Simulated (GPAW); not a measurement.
**A GW chain in GPAW: SnI2 (1T monolayer)**

How does a plane-wave GW calculation on SnI2 (1T monolayer) run from the first input to the gap?

Calculated with GPAW 26.7.0; LDA and many-body steps on it, plane waves.

## 1. The structure

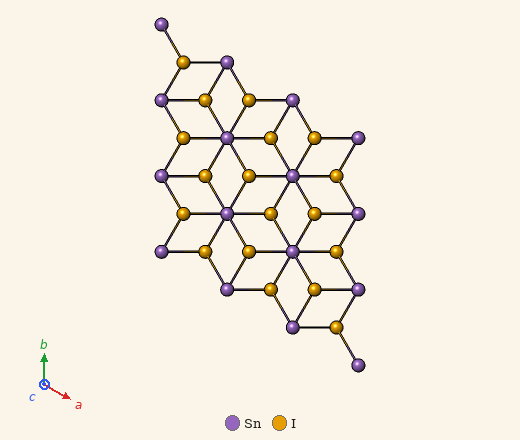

The cell as given, from above (tin purple, iodine orange). 3×3×1 cells are drawn. Some periodic images of atoms are drawn too.

The cell holds 3 atoms: 1 Sn and 2 I. Cell: a = 4.128 Å, b = 4.128 Å, c = 14.400 Å, α = 90.0°, β = 90.0°, γ = 120.0°. Vacuum lies along c.

The start is a generated structure, not a measured one. Spin-orbit coupling is left out unless a step names it.

## 2. Relaxation

This step: GPAW 26.7.0; DFT, LDA, plane waves, PAW.

A relaxation at this level of theory: leftover forces would pass straight into the levels.

Contents of run.py:

```python
import json
import numpy as np
from gpaw.mpi import world
from ase import Atoms
from ase.constraints import FixSymmetry
from ase.filters import FrechetCellFilter
from ase.optimize import BFGS
from gpaw import GPAW, PW, FermiDirac

atoms = Atoms(['Sn', 'I', 'I'],
    cell=[[4.1282098000, 0.0000000000, 0.0000000000],
      [-2.0641049000, 3.5751345590, 0.0000000000],
      [0.0000000000, 0.0000000000, 14.4000000000]],
    scaled_positions=[[0.0000000000, 0.0000000000, 0.5000000000],
      [0.3333333333, 0.6666666667, 0.6164894883],
      [0.6666666667, 0.3333333333, 0.3835105118]],
    pbc=(True, True, False))
atoms.set_constraint(FixSymmetry(atoms))
atoms.calc = GPAW(mode=PW(550),
    xc='LDA',
    kpts={'size': (9, 9, 1), 'gamma': True},
    occupations=FermiDirac(0.02),
    convergence={'density': 1e-5},
    txt='relax.txt')
steps = []
opt = BFGS(FrechetCellFilter(atoms, mask=[1, 1, 0, 0, 0, 1]), logfile='bfgs.log')
opt.attach(lambda: steps.append([atoms.get_potential_energy(), atoms.cell[:], atoms.positions.copy(), atoms.get_forces()]))
converged = opt.run(fmax=0.03, steps=50)
res = {'converged': bool(converged), 'steps': steps, 'cell': atoms.cell[:], 'frac': atoms.get_scaled_positions()}

if world.rank == 0:
    with open('result.json', 'w') as f:
        json.dump(res, f, default=lambda x: x.tolist())
```

Started as:

```sh
> mpirun -n 16 gpaw python run.py
```

Numbers of over 12 decimals in the logs are rounded to 6 here.

The program printed:

```text
Step     Time          Energy          fmax
BFGS:    0        -9.426875        1.972819
BFGS:    1        -9.599239        1.599161
BFGS:    2        -9.978871        0.292170
BFGS:    3        -9.996607        0.065479
BFGS:    4        -9.997528        0.017170
```

The job ended after 18 s (16 MPI ranks of Arm Neoverse V2, shared host; peak memory 3 GiB; 4.1 min of CPU time).

The steps of the relaxation:

| step | energy less that of the first step (eV) | largest force (eV/Å) |
| --- | --- | --- |
| 1 | 0.0000 | 1.6607 |
| 2 | -0.1724 | 1.3484 |
| 3 | -0.5520 | 0.2650 |
| 4 | -0.5697 | 0.0655 |
| 5 | -0.5707 | 0.0172 |

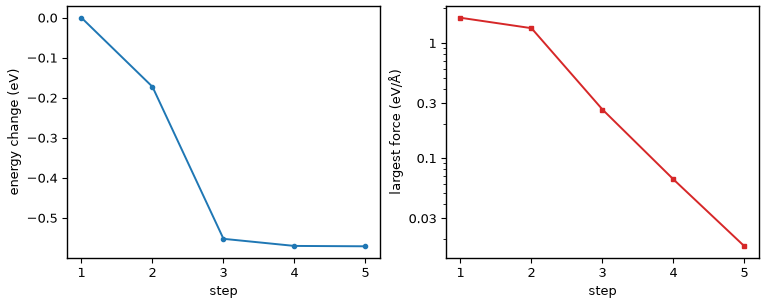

Energy and largest force along the relaxation.

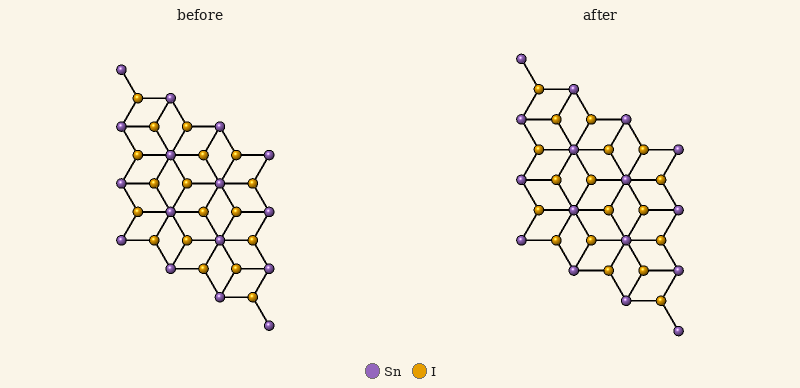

Before and after, at one scale.

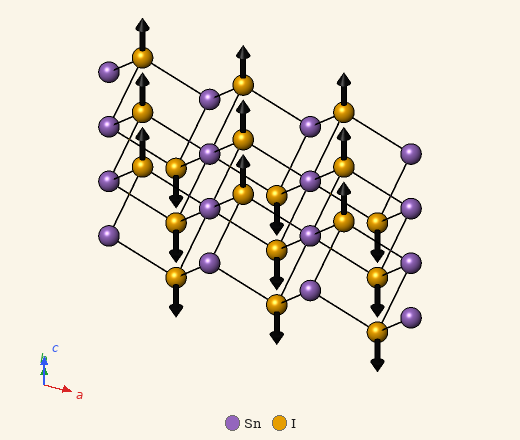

Displacements in the relaxation, exaggerated; the longest in the cell stands for 0.16 Å. 3×3×1 cells are drawn. Some periodic images of atoms are drawn too.

The atoms that moved most (Å):

| atom | dx | dy | dz | length |
| --- | --- | --- | --- | --- |
| I2 | 0.000 | 0.000 | 0.156 | 0.156 |
| I3 | 0.000 | 0.000 | -0.156 | 0.156 |

Final coordinates:

```cif
data_structure
_symmetry_space_group_name_H-M 'P 1'
_symmetry_Int_Tables_number 1
_cell_length_a 4.3894
_cell_length_b 4.3894
_cell_length_c 14.4000
_cell_angle_alpha 90.000
_cell_angle_beta 90.000
_cell_angle_gamma 120.000
_cell_volume 240.27
loop_
_atom_site_label
_atom_site_type_symbol
_atom_site_fract_x
_atom_site_fract_y
_atom_site_fract_z
_atom_site_occupancy
Sn1 Sn 0.00000 0.00000 0.50000 1
I2 I 0.33333 0.66667 0.62732 1
I3 I 0.66667 0.33333 0.37268 1
```

## 3. Ground state

The ground-state density comes first.

Contents of run.py:

```python
import json
import numpy as np
from gpaw.mpi import world
from ase import Atoms
from gpaw import GPAW, PW, FermiDirac

atoms = Atoms(['Sn', 'I', 'I'],
    cell=[[4.3893605075, 0.0000000000, 0.0000000000],
      [-2.1946802538, 3.8012977059, 0.0000000000],
      [0.0000000000, 0.0000000000, 14.4000000000]],
    scaled_positions=[[0.0000000000, 0.0000000000, 0.5000000000],
      [0.3333333333, 0.6666666667, 0.6273153617],
      [0.6666666667, 0.3333333333, 0.3726846383]],
    pbc=(True, True, False))
calc = GPAW(mode=PW(450),
    xc='LDA',
    kpts={'size': (9, 9, 1), 'gamma': True},
    occupations=FermiDirac(0.001),
    nbands=-7,
    convergence={'density': 1e-6, 'bands': -3},
    maxiter=100,
    txt='gs.txt')
atoms.calc = calc
res = {'energy': atoms.get_potential_energy()}
kpts = calc.get_ibz_k_points()
res['kpts'] = kpts
res['eigenvalues'] = [calc.get_eigenvalues(kpt=k) for k in range(len(kpts))]
res['n_electrons'] = calc.get_number_of_electrons()
calc.write('gs.gpw')

if world.rank == 0:
    with open('result.json', 'w') as f:
        json.dump(res, f, default=lambda x: x.tolist())
```

Started as:

```sh
> mpirun -n 16 gpaw python run.py
```

The program printed:

```text
__  _  _
 | _ |_)|_||  |
 |__||  | ||/\| - 26.7.0

Input parameters:
  mode=PW(ecut=450.000000),
  convergence={'density': 1e-06, 'bands': -3},
  kpts=MonkhorstPack(size=(9, 9, 1), gamma=True),
  maxiter=100,
  nbands=-7,
  occupations=Occupations(name='fermi-dirac', width=0.001, fixmagmom=False),
  xc=XC(name='LDA')
  [... matrices ...]
Diagonalizing LCAO Hamiltonian
Converting LCAO to pw mode

         I

       Sn

             I

Atoms  # Å, Bohr magnetons
|   | symbol |         x |        y |        z |    initial magnetic moments |
| 0 |     Sn |  0.000000 | 0.000000 | 7.200000 | ( 0.0000,  0.0000,  0.0000) |
| 1 |      I | -0.000000 | 2.534198 | 9.033341 | ( 0.0000,  0.0000,  0.0000) |
| 2 |      I |  2.194680 | 1.267099 | 5.366659 | ( 0.0000,  0.0000,  0.0000) |

Unit cell  # Å
| periodic |         x |        y |         z |   lengths |     angles |
|      yes |  4.389361 | 0.000000 |  0.000000 |  4.389361 |  90.000000 |
|      yes | -2.194680 | 3.801298 |  0.000000 |  4.389361 |  90.000000 |
|       no |  0.000000 | 0.000000 | 14.400000 | 14.400000 | 120.000000 |

Number of symmetries: 12
Symmetry operations  # r_c * U_cc + t_c -> r_c
|    | kind |            matrix            |
|  0 |  σ   |  1, 1, 0,  0,-1, 0,  0, 0, 1 |
|  1 |  S6  |  1, 1, 0, -1, 0, 0,  0, 0,-1 |
|  2 |  E   |  1, 0, 0,  0, 1, 0,  0, 0, 1 |
|  3 |  C2  |  1, 0, 0, -1,-1, 0,  0, 0,-1 |
|  4 |  C2  |  0, 1, 0,  1, 0, 0,  0, 0,-1 |
|  5 |  C3  |  0, 1, 0, -1,-1, 0,  0, 0, 1 |
|  6 |  S6  |  0,-1, 0,  1, 1, 0,  0, 0,-1 |
|  7 |  σ   |  0,-1, 0, -1, 0, 0,  0, 0, 1 |
|  8 |  σ   | -1, 0, 0,  1, 1, 0,  0, 0, 1 |
|  9 |  i   | -1, 0, 0,  0,-1, 0,  0, 0,-1 |
| 10 |  C3  | -1,-1, 0,  1, 0, 0,  0, 0, 1 |
| 11 |  C2  | -1,-1, 0,  0, 1, 0,  0, 0,-1 |

BZ-sampling:
  Number of BZ points: 81
  Number of IBZ points: 12

  Monkhorst-Pack size: [9, 9, 1]
  Monkhorst-Pack shift: [0, 0, 0]

K-points  # in reciprocal-cell coordinates
|     |                                coordinates |     weight |
|   0 | (  0.00000000,   0.00000000,   0.00000000) | 0.01234568 |
|   1 | (  0.11111111,   0.00000000,   0.00000000) | 0.07407407 |
|   2 | (  0.22222222,  -0.11111111,   0.00000000) | 0.07407407 |
|   3 | (  0.22222222,   0.00000000,   0.00000000) | 0.07407407 |
|   4 | (  0.33333333,  -0.11111111,   0.00000000) | 0.14814815 |
|   5 | (  0.33333333,   0.00000000,   0.00000000) | 0.07407407 |
|   6 | (  0.33333333,   0.33333333,   0.00000000) | 0.02469136 |
|   7 | (  0.44444444,  -0.22222222,   0.00000000) | 0.07407407 |
|   8 | (  0.44444444,  -0.11111111,   0.00000000) | 0.14814815 |
|   9 | (  0.44444444,   0.00000000,   0.00000000) | 0.07407407 |
| ... |                                            |            |
|  11 | (  0.44444444,   0.44444444,   0.00000000) | 0.07407407 |

Plane wave coefficients: 5241
Cutoff: 450.000000 eV

Spin-components: 1 (collinear spins)
Bands:           21
Projectors:      16
Spin-degeneracy: 2
Datatype:        complex128

  Storage: CPU
  Wave functions: 20_978_496 bytes (1_311_156 per core)
  Projectors: 22_976_448 bytes (1_436_028 per core)
  [... matrices ...]
Parallelization:
  kpt:    4
  domain: 4
  band:   1

Density:
  Valence electrons: 28.0
  Components: 1
  Grid points: [24 24 72]
  Charge: 0.0  # |e|

Potential:
  Grid points: [24 24 72]

species:
  Sn:
    name:    Tin
    Z:       50.0
    valence: 14
    core:    36
    charge:  0.0  # [|e|]
    compensation charges:
      type: gauss
      rc: 0.38  # [Å]
      lmax: 2
    cutoffs:
      filter: 2.23  # [Å]
      core: 2.35  # [Å]
    projectors
    | kind |    occ | energy [eV] | rcut [Å] |
    |   5s |  2.000 |     -10.799 |    1.201 |
    |   5p |  2.000 |      -3.869 |    1.270 |
    |   4d | 10.000 |     -25.910 |    1.185 |
    |    s |        |      16.413 |    1.201 |
    |    p |        |      23.342 |    1.270 |
    |    d |        |       1.302 |    1.185 |

    Using partial waves for Sn as LCAO basis

  I:
    name:    Iodine
    Z:       53.0
    valence: 7
    core:    46
    charge:  0.0  # [|e|]
    compensation charges:
      type: gauss
      rc: 0.37  # [Å]
      lmax: 2
    cutoffs:
      filter: 2.06  # [Å]
      core: 2.90  # [Å]
    projectors
    | kind |    occ | energy [eV] | rcut [Å] |
    |   5s |  2.000 |     -17.626 |    1.164 |
    |   5p |  5.000 |      -7.241 |    1.164 |
    |    s |        |       9.585 |    1.164 |
    |    p |        |      19.970 |    1.164 |
    |    d |        |       0.000 |    1.164 |

    Using partial waves for I as LCAO basis

Reference energy: -554632.557268  # eV

eigensolver:
  PPCG
  Converge bands: -3
  niter=2

density mixing:
  MSR1-Mixer
  Pratt-step length: 0.05
  Maximum mixing coefficient: 0.75
  Old densities: 10
  SVD Regularization: 0.005
  Good broyden scale: 1.0
  Trust region scale: 1.0
  Backstep threshold: 4.0
  History deletion threshold: 6.0
  Fourier metric: weight=20.0, sigma=0.015

occupation numbers:
  Fermi-Dirac:
    width: 0.0010  # eV

poisson solver:
  ecut: 3600.000000  # eV

xc functional:
  name: None

Initialization done in: 0.864 s

convergence criteria:
- Maximum integral of absolute [dens]ity change: 1e-06 electrons / valence electron
- Maximum [total energy] change in last 3 cyles: 0.0005 eV / valence electron
- Maximum integral of absolute [eigenst]ate change: 4e-08 eV^2 / valence electron
maximum number of iterations: 100

SCF iterations
|iter     |     time |      energy | eigst |  dens |
|iter:   1|  |  -10.038032 | +1.08 |       |
|iter:   2|  |  -10.023037 | -0.37 | -1.49 |
|iter:   3|  |   -9.962447 | -1.74 | -1.54 |
|iter:   4|  |   -9.957569 | -3.06 | -1.94 |
|iter:   5|  |   -9.957526c| -4.23 | -2.48 |
|iter:   6|  |   -9.957490c| -5.14 | -3.12 |
|iter:   7|  |   -9.957491c| -6.36 | -3.60 |
|iter:   8|  |   -9.957491c| -7.27 | -4.15 |
|iter:   9|  |   -9.957491c| -7.57c| -4.85 |
|iter:  10|  |   -9.957491c| -8.02c| -5.74 |
|iter:  11|  |   -9.957491c| -8.34c| -6.21c|

Converged in 11 steps
SCF loop duration: 2.610 s (0.237 s/step)
Energy contributions relative to reference atoms: (reference = -554632.557268)
  [... matrices ...]
Energy contributions:
  Kinetic:          15.822163
  Coulomb:         -16.219916
  Zero:              0.001941
  External:          0.000000
  Xc:               -9.561680
  Entropy:          -0.000000
  Spinorbit:         0.000000
  ----------------------------
  Free energy:      -9.957491
  Extrapolated:     -9.957491

dipole moment: (-7.517976, -13.021516, 0.000136)  # |e|*Ang

Fermi level: -0.287
Eigenvalues  # (at kpt = [0.000, 0.000, 0.000])
| band index |      eig [eV] | occ [0-2] |
|          0 |       -22.325 |     2.000 |
|        ... |               |           |
|          6 |       -13.729 |     2.000 |
|          7 |        -7.719 |     2.000 |
|          8 |        -3.414 |     2.000 |
|          9 |        -2.943 |     2.000 |
|         10 |        -2.943 |     2.000 |
|         11 |        -2.735 |     2.000 |
|         12 |        -2.735 |     2.000 |
|         13 |        -2.015 |     2.000 |
|         14 |         0.306 |     0.000 |
|         15 |         1.269 |     0.000 |
|         16 |         1.269 |     0.000 |
|         17 |         3.555 |     0.000 |
|         18 |         4.177 |     0.000 |
|         19 |         4.839 |     0.000 |
|         20 |         5.433 |     0.000 |

Gap: 1.868 eV
Transition (v -> c):
  (s=0, k=2, n=13, [0.22, -0.11, 0.00]) -> (s=0, k=0, n=14, [0.00, 0.00, 0.00])
Direct/indirect transitions are different
Direct gap: 2.321 eV
Transition at: (s=0, k=0, n=13, [0.00, 0.00, 0.00])
vacuum-level: 4.323  # V
# Writing to gs.gpw (mode='')
  [... matrices ...]
```

The job ended after 5.5 s (16 MPI ranks; peak memory 2.4 GiB).

Numbers from this step:

```
total energy               : -9.957 eV
gap                        : 1.868 eV
k of the valence top       : 0.2222, -0.1111, 0
k of the conduction bottom : 0, 0, 0
least direct gap           : 2.321 eV
```

The gap is indirect, with the least direct gap 0.45 eV higher.

## 4. Bands along the symmetry lines

The cheap functional maps the bands first; the places of the edges decide which points the dearer methods must see.

Contents of run.py:

```python
import json
import numpy as np
from gpaw.mpi import world
from gpaw import GPAW

path = [[0.000000, 0.000000, 0.000000],
    [0.062500, 0.000000, 0.000000],
    [0.125000, 0.000000, 0.000000],
    [0.187500, 0.000000, 0.000000],
    [0.250000, 0.000000, 0.000000],
    [0.312500, 0.000000, 0.000000],
    [0.375000, 0.000000, 0.000000],
    [0.437500, 0.000000, 0.000000],
    [0.500000, 0.000000, 0.000000],
    [0.479167, 0.041667, 0.000000],
    [0.458333, 0.083333, 0.000000],
    [0.437500, 0.125000, 0.000000],
    [0.416667, 0.166667, 0.000000],
    [0.395833, 0.208333, 0.000000],
    [0.375000, 0.250000, 0.000000],
    [0.354167, 0.291667, 0.000000],
    [0.333333, 0.333333, 0.000000],
    [0.291667, 0.291667, 0.000000],
    [0.250000, 0.250000, 0.000000],
    [0.208333, 0.208333, 0.000000],
    [0.166667, 0.166667, 0.000000],
    [0.125000, 0.125000, 0.000000],
    [0.083333, 0.083333, 0.000000],
    [0.041667, 0.041667, 0.000000],
    [0.000000, 0.000000, 0.000000]]
calc = GPAW('gs.gpw').fixed_density(kpts=path,
    symmetry='off',
    nbands=24,
    convergence={'bands': 20},
    txt='bands.txt')
res = {}
kpts = calc.get_ibz_k_points()
res['kpts'] = kpts
res['eigenvalues'] = [calc.get_eigenvalues(kpt=k) for k in range(len(kpts))]
res['n_electrons'] = calc.get_number_of_electrons()

if world.rank == 0:
    with open('result.json', 'w') as f:
        json.dump(res, f, default=lambda x: x.tolist())
```

Started as:

```sh
> mpirun -n 16 gpaw python run.py
```

The program printed:

```text
Diagonalizing LCAO Hamiltonian
Converting LCAO to pw mode
convergence criteria:
- Maximum integral of absolute [eigenst]ate change: 4e-08 eV^2 / valence electron
maximum number of iterations: 100

SCF iterations
|iter     |     time |      energy | eigst |  dens |
|iter:   1|  |             | +1.55 |       |
|iter:   2|  |             | +0.21 |       |
|iter:   3|  |             | -0.75 |       |
[...]
|iter:   9|  |             | -6.09 |       |
|iter:  10|  |             | -6.93 |       |
|iter:  11|  |             | -7.65c|       |
SCF steps: 11
  __  _  _
 | _ |_)|_||  |
 |__||  | ||/\| - 26.7.0

Input parameters:
  mode=PW(ecut=450.000000),
  convergence={'bands': 20},
  gpts=array([24, 24, 72]),
  kpts=KPoints(kpts=array([[0.      , 0.      , 0.      ],
         [0.0625  , 0.      , 0.      ],
         [0.125   , 0.      , 0.      ],
         [0.1875  , 0.      , 0.      ],
[...]
[0.479167, 0.041667, 0.      ],
         [0.458333, 0.083333, 0.      ],
[...]
[0.416667, 0.166667, 0.      ],
[...]
[0.25    , 0.25    , 0.      ],
[...]
[0.125   , 0.125   , 0.      ],
         [0.083333, 0.083333, 0.      ],
         [0.041667, 0.041667, 0.      ],
         [0.      , 0.      , 0.      ]])),
  maxiter=100,
  nbands=24,
  occupations=Occupations(name='fermi-dirac', width=0.001, fixmagmom=False),
  parallel={},
  symmetry=Symmetry(point_group=False, time_reversal=False),
  xc=XC(name='LDA')
  [... matrices ...]
timing:  # [seconds]
  Total: 0.036  # ━━━━━━━━━━━━━━━━━━━━━━━━━━━━━━━━━━━━━━━━━━━━━━━━━━━━━━━━━━━
```

Wall time 8.1 s (16 MPI ranks); peak memory 3.1 GiB; 1.8 min of CPU time.

Numbers from this step:

```
gap                        : 1.875 eV
k of the valence top       : 0.125, 0.125, 0
k of the conduction bottom : 0, 0, 0
least direct gap           : 2.321 eV
```

The gap is 1.875 eV, +0.006 eV from the run before at this level.

Electronic bands along the path, in eV, zero at the top of the highest filled band:

| point | band 11 | band 12 | band 13 | band 14 | band 15 | band 16 | band 17 | band 18 |
| --- | --- | --- | --- | --- | --- | --- | --- | --- |
| Γ | -1.37 | -1.17 | -1.17 | -0.45 | 1.88 | 2.84 | 2.84 | 5.12 |
| M | -2.42 | -1.62 | -1.35 | -0.83 | 2.66 | 3.54 | 3.60 | 4.72 |
| K | -3.12 | -1.68 | -1.68 | -0.26 | 3.35 | 3.35 | 4.06 | 6.62 |
| Γ | -1.37 | -1.17 | -1.17 | -0.45 | 1.88 | 2.84 | 2.84 | 5.12 |

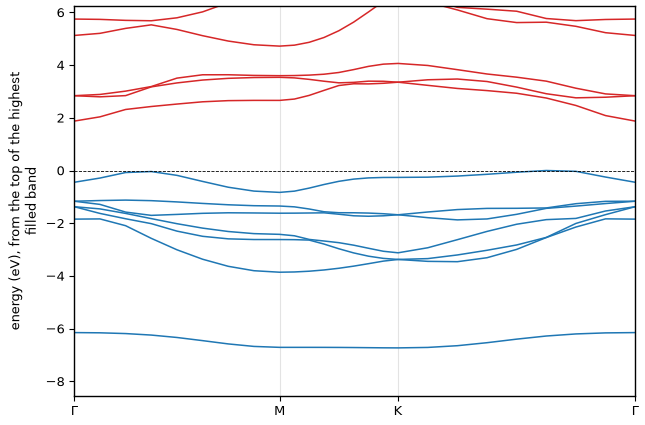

Electronic bands along the path; lines of filled and empty bands in two colours.

## 5. Empty states on the mesh, 9×9×1 mesh, 555 bands

The sums over transitions need many empty states on a uniform mesh; this step solves for them.

Contents of run.py:

```python
import json
import numpy as np
from gpaw.mpi import world
from gpaw import GPAW

calc = GPAW('gs.gpw').fixed_density(kpts={'size': (9, 9, 1), 'gamma': True},
    parallel={'domain': 1, 'band': 1},
    txt='nscf.txt')
calc.diagonalize_full_hamiltonian(nbands=555)
calc.write('full.gpw', mode='all')
res = {}
kpts = calc.get_ibz_k_points()
res['kpts'] = kpts
res['eigenvalues'] = [calc.get_eigenvalues(kpt=k) for k in range(len(kpts))]
res['n_electrons'] = calc.get_number_of_electrons()

if world.rank == 0:
    with open('result.json', 'w') as f:
        json.dump(res, f, default=lambda x: x.tolist())
```

Started as:

```sh
> mpirun -n 12 gpaw python run.py
```

The program printed:

```text
Diagonalizing LCAO Hamiltonian
Converting LCAO to pw mode
convergence criteria:
- Maximum integral of absolute [eigenst]ate change: 4e-08 eV^2 / valence electron
maximum number of iterations: 100

SCF iterations
|iter     |     time |      energy | eigst |  dens |
|iter:   1|  |             | +1.04 |       |
|iter:   2|  |             | -0.46 |       |
|iter:   3|  |             | -1.74 |       |
[...]
|iter:   7|  |             | -5.97 |       |
|iter:   8|  |             | -6.98 |       |
|iter:   9|  |             | -7.73c|       |
SCF steps: 9
  __  _  _
 | _ |_)|_||  |
 |__||  | ||/\| - 26.7.0

Input parameters:
  mode=PW(ecut=450.000000),
  convergence={'density': 1e-06, 'bands': -3},
  gpts=array([24, 24, 72]),
  kpts=MonkhorstPack(size=(9, 9, 1), gamma=True),
  maxiter=100,
  nbands=21,
  occupations=Occupations(name='fermi-dirac', width=0.001, fixmagmom=False),
  parallel={'domain': 1, 'band': 1},
  xc=XC(name='LDA')
Matrix size: 5203x5203
# Writing to full.gpw (mode='all')
  [... matrices ...]

timing:  # [seconds]
  Total: 161.114  # ━━━━━━━━━━━━━━━━━━━━━━━━━━━━━━━━━━━━━━━━━━━━━━━━━━━━━━━━━
```

Elapsed: 2.8 min, on 12 MPI ranks; peak memory 22 GiB; 29 min of CPU time.

This step gave:

* gap: 1.868 eV
* k of the valence top: 0.2222, -0.1111, 0
* k of the conduction bottom: 0, 0, 0
* least direct gap: 2.321 eV
* k points computed: 12
* lowest point of the top converged band, above the valence top: 97.7750 eV

On this mesh the gap is 1.868 eV.

(Part 1 of 2 ends here.)

[Paths, hosts, dates, memory and timing lines, banners, echoed tables and standing remarks are left out of the program output.]

[Logs are printed without paths, hosts, clocks, repeated set-up lines and the standing remarks that a program may print on its own settings, such as how far it seeks lower states.]

[Runs of the session that timed out or met a known fault of the program may be left out.]

[Hosts, paths, dates, database ids (printed as entryN), source tags and the programs' standing remarks are cut or masked in the printed files.]
